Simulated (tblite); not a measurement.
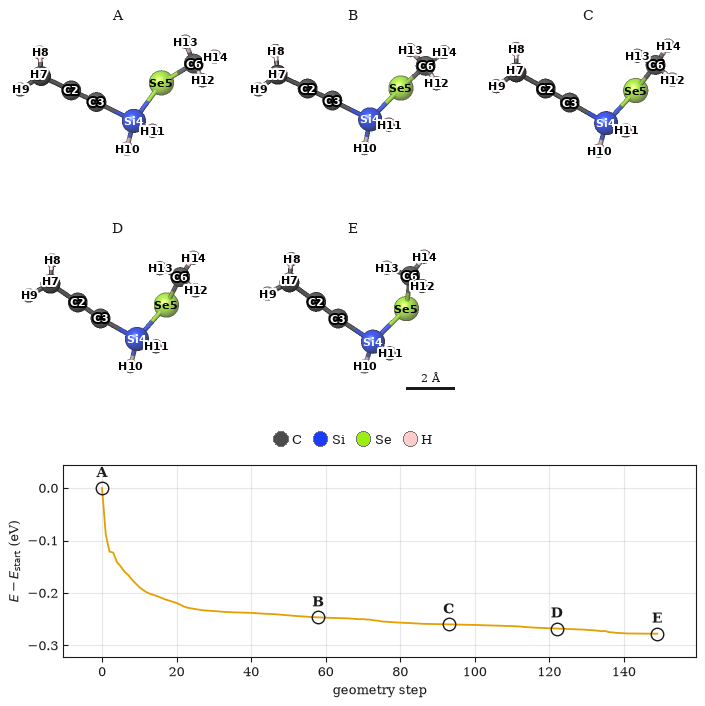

Frames of a relaxation of C₄H₈SeSi, marked on the history of the run. The picture is a ball-and-stick view, seen at a tilt.

Method: tblite 0.8.0, GFN2-xTB geometry optimisation, gas phase. 

Question: What happens along the run?

Answer: After 149 geometry steps the energy has fallen by 0.277 eV. The largest move after the best rigid fit is that of an H atom, 1.52 Å. By element the largest moves are H 1.52 Å, C 0.80 Å, Se 0.69 Å, Si 0.38 Å. Near-neighbour distances that change, for instance: C–H 1.129 → 1.090 Å, C–Se 1.938 → 1.956 Å, C–C 1.461 → 1.444 Å, H–Si 1.475 → 1.465 Å. Bond angles that change, for instance: Si–Se–C 111.2° → 96.9°, Se–Si–H 112.3° → 104.8°, H–C–H 104.1° → 108.9°. Among other motions, groups turn about Se–Si by about 45°, C–Se by about 35°. From step 0 to 58: an H atom moves most (0.57 Å), energy −0.247 eV. From step 58 to 93: an H atom moves most (0.54 Å), energy −0.013 eV. From step 93 to 122: H atoms move most (0.34 Å), energy −0.008 eV. From step 122 to 149: an H atom moves most (0.46 Å), energy −0.010 eV.

Run time: the GFN2-xTB geometry optimisation behind this (14 atoms in its input) took 1.6 s on one thread of Arm Neoverse N1, with a peak memory of 0.18 GiB. The host was shared, so the time is rough.
